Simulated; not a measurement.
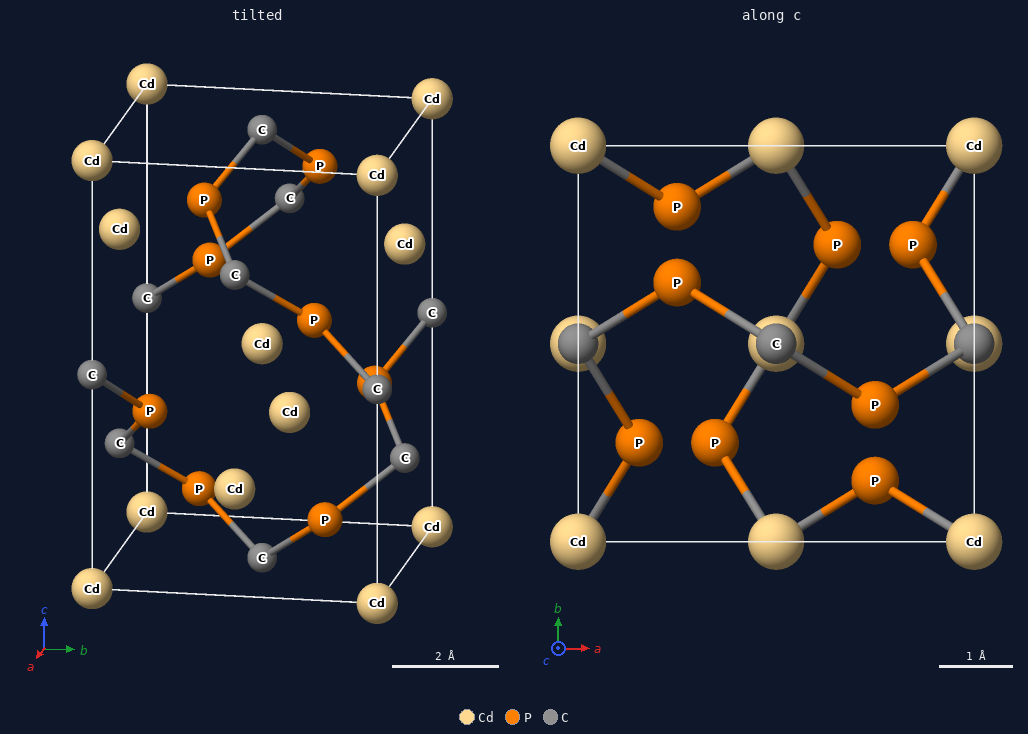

We look at a ball-and-stick model of the crystal slightly off an axis and along the c axis. The wireframe shows the conventional unit cell.

CdP₂C, chalcopyrite, space group I-42d (No. 122), a = 5.496 Å, b = 5.496 Å, c = 8.409 Å, α = 90.00°, β = 90.00°, γ = 90.00°. Its origin is a structure type filled with these elements by a generator (whether the compound takes this form wasn't checked). Earlier steps of the study may have refined or changed the cell and positions. A calculation with the program used it as input.

This one geometry was computed with an electronic-structure code (DFT, plane waves, PAW) at four levels of theory: HSE06, r2SCAN, PBE and PBE with spin-orbit coupling. It was relaxed beforehand with r2SCAN.

Question: Which level gives the highest pressure at this volume, and what does that say about its equilibrium volume?

Answer: Highest: PBE (1.5 GPa) and PBE with spin-orbit coupling (1.4 GPa), which points to the largest equilibrium volume. Lowest, with the smallest volume: HSE06 (-1.3 GPa). Levels within 0.5 GPa of each other can't be told apart.

Question: How does the band gap change with the level of theory?

Answer: PBE with spin-orbit coupling: a gap of 0.09 eV, indirect; PBE: a gap of 0.10 eV, indirect; r2SCAN: a gap of 0.31 eV, indirect; HSE06: a gap of 0.67 eV, indirect.

Question: Collect the results in a table.

Answer:
| level | cutoff (eV) | k-mesh of the run's cell | gap (eV) | pressure (GPa) |
| --- | --- | --- | --- | --- |
| HSE06 | 420 | 4×4×4 | 0.67 | -1.3 |
| r2SCAN | 500 | 6×6×6 | 0.31 | 0.0 |
| PBE | 420 | 6×6×6 | 0.10 | 1.5 |
| PBE with spin-orbit coupling | 420 | 6×6×6 | 0.09 | 1.4 |

Gaps are taken on the k-mesh, the band path or extra points of each run.

Timing: 4 timed runs behind this (inputs of 8 atoms) took 13 s to 1.7 min of wall time each, on 2 threads of AMD EPYC 7R13 (Zen 3), plus one NVIDIA H100 GPU for 2 of the runs. Among them: PBE band structure, 13 s on 2 threads; r2SCAN single point, 14 s on 2 threads; HSE06 single point, 1.7 min on one NVIDIA H100 GPU, with 2 threads. This isn't a like-for-like benchmark. The hosts were shared, and the program was a development build.
